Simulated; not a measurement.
AlNH₂Cl₂: molecular dynamics (part 1 of 3)

The run: molecular dynamics of AlNH₂Cl₂. Method and program: RKS r2SCAN-D4/def2-SVP.

It belongs to a series of runs on one base structure; here: dynamics from the start. Figures and captions count atoms from 1; the log counts them from 0 in places.

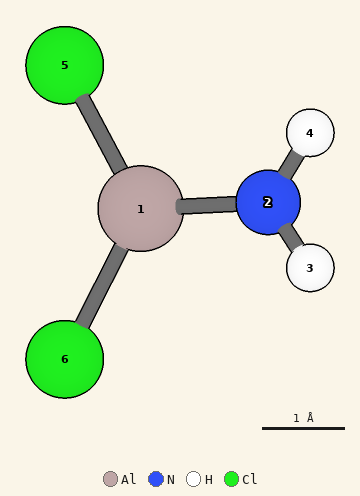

Figure 1. The input geometry (ball-and-stick view, seen at a tilt; atoms are numbered from 1 in the order of the input). Sticks mark near contacts. Bond lengths as drawn: Al–Cl 2.09 Å, Al–N 1.75 Å and H–N 1.02 Å.

Key numbers:

```csv
quantity,value
outcome,finished
mean temperature over the second half,262 K
trajectory,"100 steps, 100 fs"
ensemble,nvt_langevin
temperature in the input,500.0 K
time step,1.0 fs
potential energy (last step),−33155.6225 eV
mean-field energy (last step),−33155.5888 eV
largest force (length of the vector) (last step),1.490 eV/Å
hardware,"2 threads of Arm Neoverse V1, 24 GiB of memory available, shared host"
wall time,4.9 min (CPU time 9.6 min)
peak memory,0.15 GiB
```

So short a trajectory is not equilibrated. The logged temperature at the start can lie below the typed one, since it is counted over all degrees of freedom. The mean temperature stays far from the 500 K of the thermostat over the second half: the run isn't equilibrated.

Input file:
```yaml
crystal:
  periodic: [false, false, false]
  atoms:
    - { symbol: Al, position_ang: [0.0, 0.0, 0.043904] }
    - { symbol: "N", position_ang: [0.0, 0.0, 1.79809] }
    - { symbol: H, position_ang: [-0.831876, -0.045944, 2.378085] }
    - { symbol: H, position_ang: [0.831876, 0.045944, 2.378085] }
    - { symbol: Cl, position_ang: [1.810611, 0.099322, -1.004082] }
    - { symbol: Cl, position_ang: [-1.810611, -0.099322, -1.004082] }
basis:
  gaussian: { orbitals: def2-SVP }
hamiltonian:
  xc: r2scan
  dispersion: d4
md:
  timestep: 1.0
  n_steps: 100
  ensemble: nvt_langevin
  temperature: 500.0
  initial_velocities: maxwell_boltzmann
  seed: 898670
  friction: 0.001
```

Run as:
```bash
dft run input.yaml --threads 2 --pin off --max-ram 3072MiB --backend cpu --events-out ev --progress --plain --runs-dir out
```

Output:
```
Engine: dft, aarch64-unknown-linux-gnu
Functional definition: r2SCAN
  parameter k0 = 0.174
  parameter k1 = 0.065
  parameter a1 = 4.9479
  exchange = r2scan_x(k0 = k0, k1 = k1, a1 = a1)
  correlation = r2scan_c
871 factors; their error is unknown
mean field evaluation 1: about -33148.3957 eV, gradient 6.0e1 eV
mean field evaluation 2: about -33118.2494 eV, gradient 1.1e2 eV
mean field evaluation 4: about -33155.7053 eV, gradient 6.4e0 eV
mean field evaluation 8: about -33155.7546 eV, gradient 1.4e-1 eV
mean field evaluation 16: about -33155.7547 eV, gradient 1.7e-5 eV
mean field -33155.75466593 eV, -1218.4515101953 hartree, gradient 1.7e-5 eV, S^2 0.000000; 0 other end points of the search recorded, 0 dependent functions left out
the calculation of the forces begins
reference -33155.75467550 eV, -1218.4515105469 hartree; 28, 28 occupied and 50, 50 virtual orbitals, 871 factors
md step     0: t =     0.00 fs  T =   416.7 K  F+E_penalty+E_count = -33155.78863455 eV  E_kin = 0.323150 eV  (28 SCF iters)
these checks for a lower state are left out or cut short: starts, cluster_reference, orbital_swaps, neighbouring_geometries, increment
871 factors; their error is unknown
mean field -33155.72719873 eV, -1218.4505007943 hartree, gradient 6.0e-6 eV, S^2 0.000000; 0 other end points of the search recorded, 0 dependent functions left out
the calculation of the forces begins
reference -33155.72720831 eV, -1218.4505011462 hartree; 28, 28 occupied and 50, 50 virtual orbitals, 871 factors
md step     1: t =     1.00 fs  T =   373.0 K  F+E_penalty+E_count = -33155.76114826 eV  E_kin = 0.289281 eV  (30 SCF iters, 3 dispersion substeps)
[... from here on the SCF iterations and repeated set-up lines of each step are left out, up to the last step ...]
md step     2: t =     2.00 fs  T =   316.5 K  F+E_penalty+E_count = -33155.72140987 eV  E_kin = 0.245488 eV  (29 SCF iters, 3 dispersion substeps)
md step     3: t =     3.00 fs  T =   316.1 K  F+E_penalty+E_count = -33155.72836058 eV  E_kin = 0.245174 eV  (29 SCF iters, 3 dispersion substeps)
md step     4: t =     4.00 fs  T =   332.6 K  F+E_penalty+E_count = -33155.74180925 eV  E_kin = 0.257971 eV  (29 SCF iters, 3 dispersion substeps)
md step     5: t =     5.00 fs  T =   291.0 K  F+E_penalty+E_count = -33155.70978320 eV  E_kin = 0.225654 eV  (28 SCF iters, 3 dispersion substeps)
md step     6: t =     6.00 fs  T =   228.5 K  F+E_penalty+E_count = -33155.65562375 eV  E_kin = 0.177197 eV  (29 SCF iters, 3 dispersion substeps)
md step     7: t =     7.00 fs  T =   203.8 K  F+E_penalty+E_count = -33155.62958347 eV  E_kin = 0.158051 eV  (29 SCF iters, 3 dispersion substeps)
md step     8: t =     8.00 fs  T =   222.0 K  F+E_penalty+E_count = -33155.64040862 eV  E_kin = 0.172179 eV  (29 SCF iters, 3 dispersion substeps)
md step     9: t =     9.00 fs  T =   225.6 K  F+E_penalty+E_count = -33155.64576361 eV  E_kin = 0.174953 eV  (29 SCF iters, 3 dispersion substeps)
md step    10: t =    10.00 fs  T =   179.1 K  F+E_penalty+E_count = -33155.61393746 eV  E_kin = 0.138901 eV  (28 SCF iters, 3 dispersion substeps)
md step    11: t =    11.00 fs  T =   134.6 K  F+E_penalty+E_count = -33155.58001424 eV  E_kin = 0.104380 eV  (29 SCF iters, 3 dispersion substeps)
md step    12: t =    12.00 fs  T =   162.5 K  F+E_penalty+E_count = -33155.59399665 eV  E_kin = 0.126001 eV  (29 SCF iters, 3 dispersion substeps)
md step    13: t =    13.00 fs  T =   202.7 K  F+E_penalty+E_count = -33155.62227213 eV  E_kin = 0.157189 eV  (29 SCF iters, 3 dispersion substeps)
md step    14: t =    14.00 fs  T =   193.0 K  F+E_penalty+E_count = -33155.61452968 eV  E_kin = 0.149662 eV  (29 SCF iters, 3 dispersion substeps)
md step    15: t =    15.00 fs  T =   166.8 K  F+E_penalty+E_count = -33155.59328465 eV  E_kin = 0.129338 eV  (29 SCF iters, 3 dispersion substeps)
md step    16: t =    16.00 fs  T =   176.7 K  F+E_penalty+E_count = -33155.60234840 eV  E_kin = 0.137025 eV  (29 SCF iters, 3 dispersion substeps)
md step    17: t =    17.00 fs  T =   213.7 K  F+E_penalty+E_count = -33155.63734368 eV  E_kin = 0.165773 eV  (29 SCF iters, 3 dispersion substeps)
md step    18: t =    18.00 fs  T =   238.8 K  F+E_penalty+E_count = -33155.65738697 eV  E_kin = 0.185232 eV  (29 SCF iters, 3 dispersion substeps)
md step    19: t =    19.00 fs  T =   224.8 K  F+E_penalty+E_count = -33155.64788789 eV  E_kin = 0.174343 eV  (28 SCF iters, 3 dispersion substeps)
md step    20: t =    20.00 fs  T =   223.9 K  F+E_penalty+E_count = -33155.64078523 eV  E_kin = 0.173674 eV  (29 SCF iters, 3 dispersion substeps)
md step    21: t =    21.00 fs  T =   254.4 K  F+E_penalty+E_count = -33155.66809185 eV  E_kin = 0.197325 eV  (29 SCF iters, 3 dispersion substeps)
md step    22: t =    22.00 fs  T =   273.0 K  F+E_penalty+E_count = -33155.69153497 eV  E_kin = 0.211757 eV  (29 SCF iters, 3 dispersion substeps)
md step    23: t =    23.00 fs  T =   264.1 K  F+E_penalty+E_count = -33155.67524859 eV  E_kin = 0.204793 eV  (29 SCF iters, 3 dispersion substeps)
md step    24: t =    24.00 fs  T =   239.4 K  F+E_penalty+E_count = -33155.64806086 eV  E_kin = 0.185665 eV  (29 SCF iters, 3 dispersion substeps)
md step    25: t =    25.00 fs  T =   229.6 K  F+E_penalty+E_count = -33155.64765071 eV  E_kin = 0.178096 eV  (29 SCF iters, 3 dispersion substeps)
md step    26: t =    26.00 fs  T =   244.8 K  F+E_penalty+E_count = -33155.66549516 eV  E_kin = 0.189873 eV  (29 SCF iters, 3 dispersion substeps)
md step    27: t =    27.00 fs  T =   246.4 K  F+E_penalty+E_count = -33155.66459080 eV  E_kin = 0.191120 eV  (29 SCF iters, 3 dispersion substeps)
md step    28: t =    28.00 fs  T =   203.3 K  F+E_penalty+E_count = -33155.63638105 eV  E_kin = 0.157659 eV  (29 SCF iters, 3 dispersion substeps)
md step    29: t =    29.00 fs  T =   177.0 K  F+E_penalty+E_count = -33155.61563535 eV  E_kin = 0.137273 eV  (29 SCF iters, 3 dispersion substeps)
md step    30: t =    30.00 fs  T =   192.7 K  F+E_penalty+E_count = -33155.62523883 eV  E_kin = 0.149470 eV  (29 SCF iters, 3 dispersion substeps)
md step    31: t =    31.00 fs  T =   203.8 K  F+E_penalty+E_count = -33155.63315148 eV  E_kin = 0.158074 eV  (29 SCF iters, 3 dispersion substeps)
md step    32: t =    32.00 fs  T =   183.1 K  F+E_penalty+E_count = -33155.61599682 eV  E_kin = 0.142024 eV  (29 SCF iters, 3 dispersion substeps)
md step    33: t =    33.00 fs  T =   168.2 K  F+E_penalty+E_count = -33155.59914580 eV  E_kin = 0.130444 eV  (29 SCF iters, 3 dispersion substeps)
md step    34: t =    34.00 fs  T =   175.9 K  F+E_penalty+E_count = -33155.60758277 eV  E_kin = 0.136441 eV  (29 SCF iters, 3 dispersion substeps)
md step    35: t =    35.00 fs  T =   200.8 K  F+E_penalty+E_count = -33155.62789229 eV  E_kin = 0.155758 eV  (29 SCF iters, 3 dispersion substeps)
md step    36: t =    36.00 fs  T =   195.2 K  F+E_penalty+E_count = -33155.62997691 eV  E_kin = 0.151386 eV  (28 SCF iters, 3 dispersion substeps)
md step    37: t =    37.00 fs  T =   181.0 K  F+E_penalty+E_count = -33155.61562018 eV  E_kin = 0.140343 eV  (28 SCF iters, 3 dispersion substeps)
md step    38: t =    38.00 fs  T =   191.2 K  F+E_penalty+E_count = -33155.61872571 eV  E_kin = 0.148320 eV  (29 SCF iters, 3 dispersion substeps)
md step    39: t =    39.00 fs  T =   214.8 K  F+E_penalty+E_count = -33155.64335148 eV  E_kin = 0.166617 eV  (28 SCF iters, 3 dispersion substeps)
md step    40: t =    40.00 fs  T =   233.6 K  F+E_penalty+E_count = -33155.65806115 eV  E_kin = 0.181135 eV  (29 SCF iters, 3 dispersion substeps)
md step    41: t =    41.00 fs  T =   233.2 K  F+E_penalty+E_count = -33155.65461662 eV  E_kin = 0.180885 eV  (29 SCF iters, 3 dispersion substeps)
md step    42: t =    42.00 fs  T =   232.8 K  F+E_penalty+E_count = -33155.65393007 eV  E_kin = 0.180580 eV  (28 SCF iters, 3 dispersion substeps)
md step    43: t =    43.00 fs  T =   257.6 K  F+E_penalty+E_count = -33155.67109342 eV  E_kin = 0.199821 eV  (29 SCF iters, 3 dispersion substeps)
md step    44: t =    44.00 fs  T =   289.3 K  F+E_penalty+E_count = -33155.69332966 eV  E_kin = 0.224341 eV  (29 SCF iters, 3 dispersion substeps)
md step    45: t =    45.00 fs  T =   317.9 K  F+E_penalty+E_count = -33155.69703267 eV  E_kin = 0.246523 eV  (29 SCF iters, 3 dispersion substeps)
md step    46: t =    46.00 fs  T =   299.7 K  F+E_penalty+E_count = -33155.68356060 eV  E_kin = 0.232452 eV  (28 SCF iters, 3 dispersion substeps)
md step    47: t =    47.00 fs  T =   306.6 K  F+E_penalty+E_count = -33155.68095993 eV  E_kin = 0.237820 eV  (29 SCF iters, 3 dispersion substeps)
md step    48: t =    48.00 fs  T =   319.2 K  F+E_penalty+E_count = -33155.69430415 eV  E_kin = 0.247551 eV  (29 SCF iters, 3 dispersion substeps)
md step    49: t =    49.00 fs  T =   313.4 K  F+E_penalty+E_count = -33155.69542986 eV  E_kin = 0.243061 eV  (29 SCF iters, 3 dispersion substeps)
md step    50: t =    50.00 fs  T =   289.8 K  F+E_penalty+E_count = -33155.67324411 eV  E_kin = 0.224756 eV  (28 SCF iters, 3 dispersion substeps)
md step    51: t =    51.00 fs  T =   260.4 K  F+E_penalty+E_count = -33155.64901630 eV  E_kin = 0.201926 eV  (29 SCF iters, 3 dispersion substeps)
md step    52: t =    52.00 fs  T =   242.8 K  F+E_penalty+E_count = -33155.64324316 eV  E_kin = 0.188288 eV  (28 SCF iters, 3 dispersion substeps)
md step    53: t =    53.00 fs  T =   232.8 K  F+E_penalty+E_count = -33155.64409925 eV  E_kin = 0.180571 eV  (29 SCF iters, 3 dispersion substeps)
md step    54: t =    54.00 fs  T =   218.2 K  F+E_penalty+E_count = -33155.63183213 eV  E_kin = 0.169205 eV  (28 SCF iters, 3 dispersion substeps)
md step    55: t =    55.00 fs  T =   196.3 K  F+E_penalty+E_count = -33155.60704986 eV  E_kin = 0.152238 eV  (28 SCF iters, 3 dispersion substeps)
md step    56: t =    56.00 fs  T =   182.6 K  F+E_penalty+E_count = -33155.59100798 eV  E_kin = 0.141595 eV  (29 SCF iters, 3 dispersion substeps)
md step    57: t =    57.00 fs  T =   180.3 K  F+E_penalty+E_count = -33155.59194152 eV  E_kin = 0.139869 eV  (29 SCF iters, 3 dispersion substeps)
md step    58: t =    58.00 fs  T =   175.4 K  F+E_penalty+E_count = -33155.59099032 eV  E_kin = 0.136003 eV  (28 SCF iters, 3 dispersion substeps)
md step    59: t =    59.00 fs  T =   155.5 K  F+E_penalty+E_count = -33155.57662684 eV  E_kin = 0.120637 eV  (28 SCF iters, 3 dispersion substeps)
md step    60: t =    60.00 fs  T =   142.5 K  F+E_penalty+E_count = -33155.56214171 eV  E_kin = 0.110498 eV  (28 SCF iters, 3 dispersion substeps)
md step    61: t =    61.00 fs  T =   147.8 K  F+E_penalty+E_count = -33155.56417555 eV  E_kin = 0.114658 eV  (29 SCF iters, 3 dispersion substeps)
md step    62: t =    62.00 fs  T =   163.8 K  F+E_penalty+E_count = -33155.58142636 eV  E_kin = 0.127044 eV  (28 SCF iters, 3 dispersion substeps)
md step    63: t =    63.00 fs  T =   188.8 K  F+E_penalty+E_count = -33155.59737656 eV  E_kin = 0.146425 eV  (28 SCF iters, 3 dispersion substeps)
md step    64: t =    64.00 fs  T =   196.5 K  F+E_penalty+E_count = -33155.59915239 eV  E_kin = 0.152422 eV  (29 SCF iters, 3 dispersion substeps)
md step    65: t =    65.00 fs  T =   189.6 K  F+E_penalty+E_count = -33155.59969468 eV  E_kin = 0.147068 eV  (28 SCF iters, 3 dispersion substeps)
md step    66: t =    66.00 fs  T =   218.0 K  F+E_penalty+E_count = -33155.61988044 eV  E_kin = 0.169049 eV  (29 SCF iters, 3 dispersion substeps)
md step    67: t =    67.00 fs  T =   251.4 K  F+E_penalty+E_count = -33155.64594182 eV  E_kin = 0.194944 eV  (29 SCF iters, 3 dispersion substeps)
md step    68: t =    68.00 fs  T =   268.8 K  F+E_penalty+E_count = -33155.65568369 eV  E_kin = 0.208443 eV  (29 SCF iters, 3 dispersion substeps)
md step    69: t =    69.00 fs  T =   265.0 K  F+E_penalty+E_count = -33155.65759807 eV  E_kin = 0.205497 eV  (28 SCF iters, 3 dispersion substeps)
md step    70: t =    70.00 fs  T =   291.0 K  F+E_penalty+E_count = -33155.67004278 eV  E_kin = 0.225672 eV  (29 SCF iters, 3 dispersion substeps)
md step    71: t =    71.00 fs  T =   327.9 K  F+E_penalty+E_count = -33155.69078669 eV  E_kin = 0.254288 eV  (28 SCF iters, 3 dispersion substeps)
md step    72: t =    72.00 fs  T =   328.9 K  F+E_penalty+E_count = -33155.70196713 eV  E_kin = 0.255090 eV  (29 SCF iters, 3 dispersion substeps)
md step    73: t =    73.00 fs  T =   323.6 K  F+E_penalty+E_count = -33155.69555642 eV  E_kin = 0.250985 eV  (29 SCF iters, 3 dispersion substeps)
md step    74: t =    74.00 fs  T =   314.9 K  F+E_penalty+E_count = -33155.68483631 eV  E_kin = 0.244194 eV  (29 SCF iters, 3 dispersion substeps)
md step    75: t =    75.00 fs  T =   326.6 K  F+E_penalty+E_count = -33155.68571701 eV  E_kin = 0.253295 eV  (28 SCF iters, 3 dispersion substeps)
md step    76: t =    76.00 fs  T =   336.6 K  F+E_penalty+E_count = -33155.68417233 eV  E_kin = 0.261061 eV  (28 SCF iters, 3 dispersion substeps)
md step    77: t =    77.00 fs  T =   331.6 K  F+E_penalty+E_count = -33155.66425921 eV  E_kin = 0.257169 eV  (29 SCF iters, 3 dispersion substeps)
md step    78: t =    78.00 fs  T =   303.5 K  F+E_penalty+E_count = -33155.63590570 eV  E_kin = 0.235385 eV  (28 SCF iters, 3 dispersion substeps)
md step    79: t =    79.00 fs  T =   266.7 K  F+E_penalty+E_count = -33155.61951643 eV  E_kin = 0.206850 eV  (28 SCF iters, 3 dispersion substeps)
md step    80: t =    80.00 fs  T =   252.8 K  F+E_penalty+E_count = -33155.61789560 eV  E_kin = 0.196051 eV  (29 SCF iters, 3 dispersion substeps)
md step    81: t =    81.00 fs  T =   252.0 K  F+E_penalty+E_count = -33155.61483848 eV  E_kin = 0.195435 eV  (28 SCF iters, 3 dispersion substeps)
md step    82: t =    82.00 fs  T =   235.4 K  F+E_penalty+E_count = -33155.59862143 eV  E_kin = 0.182569 eV  (29 SCF iters, 3 dispersion substeps)
md step    83: t =    83.00 fs  T =   234.2 K  F+E_penalty+E_count = -33155.58882959 eV  E_kin = 0.181638 eV  (29 SCF iters, 3 dispersion substeps)
md step    84: t =    84.00 fs  T =   254.2 K  F+E_penalty+E_count = -33155.60294237 eV  E_kin = 0.197150 eV  (29 SCF iters, 3 dispersion substeps)
md step    85: t =    85.00 fs  T =   277.9 K  F+E_penalty+E_count = -33155.62344881 eV  E_kin = 0.215520 eV  (29 SCF iters, 3 dispersion substeps)
md step    86: t =    86.00 fs  T =   273.3 K  F+E_penalty+E_count = -33155.63047672 eV  E_kin = 0.211934 eV  (29 SCF iters, 3 dispersion substeps)
md step    87: t =    87.00 fs  T =   273.4 K  F+E_penalty+E_count = -33155.63395016 eV  E_kin = 0.212043 eV  (29 SCF iters, 3 dispersion substeps)
md step    88: t =    88.00 fs  T =   288.0 K  F+E_penalty+E_count = -33155.64780672 eV  E_kin = 0.223375 eV  (29 SCF iters, 3 dispersion substeps)
md step    89: t =    89.00 fs  T =   304.5 K  F+E_penalty+E_count = -33155.67059098 eV  E_kin = 0.236138 eV  (29 SCF iters, 3 dispersion substeps)
md step    90: t =    90.00 fs  T =   320.4 K  F+E_penalty+E_count = -33155.69067865 eV  E_kin = 0.248485 eV  (29 SCF iters, 3 dispersion substeps)
md step    91: t =    91.00 fs  T =   318.6 K  F+E_penalty+E_count = -33155.69864154 eV  E_kin = 0.247132 eV  (29 SCF iters, 3 dispersion substeps)
md step    92: t =    92.00 fs  T =   324.4 K  F+E_penalty+E_count = -33155.70217023 eV  E_kin = 0.251584 eV  (29 SCF iters, 3 dispersion substeps)
md step    93: t =    93.00 fs  T =   340.9 K  F+E_penalty+E_count = -33155.71123648 eV  E_kin = 0.264421 eV  (29 SCF iters, 3 dispersion substeps)
md step    94: t =    94.00 fs  T =   354.0 K  F+E_penalty+E_count = -33155.71757859 eV  E_kin = 0.274582 eV  (30 SCF iters, 3 dispersion substeps)
md step    95: t =    95.00 fs  T =   348.8 K  F+E_penalty+E_count = -33155.70825246 eV  E_kin = 0.270550 eV  (30 SCF iters, 3 dispersion substeps)
md step    96: t =    96.00 fs  T =   331.2 K  F+E_penalty+E_count = -33155.68731833 eV  E_kin = 0.256834 eV  (30 SCF iters, 3 dispersion substeps)
md step    97: t =    97.00 fs  T =   300.8 K  F+E_penalty+E_count = -33155.66948288 eV  E_kin = 0.233253 eV  (30 SCF iters, 3 dispersion substeps)
md step    98: t =    98.00 fs  T =   285.9 K  F+E_penalty+E_count = -33155.65947322 eV  E_kin = 0.221699 eV  (29 SCF iters, 3 dispersion substeps)
md step    99: t =    99.00 fs  T =   265.2 K  F+E_penalty+E_count = -33155.64644533 eV  E_kin = 0.205707 eV  (28 SCF iters, 3 dispersion substeps)
these checks for a lower state are left out or cut short: starts, cluster_reference, orbital_swaps, neighbouring_geometries, increment
871 factors; their error is unknown
mean field evaluation 800: about -33155.6431 eV, gradient 4.3e-3 eV
mean field -33155.58875773 eV, -1218.4454131812 hartree, gradient 6.8e-6 eV, S^2 0.000000; 0 other end points of the search recorded, 0 dependent functions left out
the calculation of the forces begins
reference -33155.58876711 eV, -1218.4454135259 hartree; 28, 28 occupied and 50, 50 virtual orbitals, 871 factors
871 factors; their error is unknown
mean field -33155.58875773 eV, -1218.4454131812 hartree, gradient 8.6e-6 eV, S^2 0.000000; 1 other end points of the search recorded, 0 dependent functions left out
the calculation of the forces begins
reference -33155.58876711 eV, -1218.4454135259 hartree; 28, 28 occupied and 50, 50 virtual orbitals, 871 factors
md step   100: t =   100.00 fs  T =   220.5 K  F+E_penalty+E_count = -33155.62246656 eV  E_kin = 0.171039 eV  (28 SCF iters, 3 dispersion substeps)
```
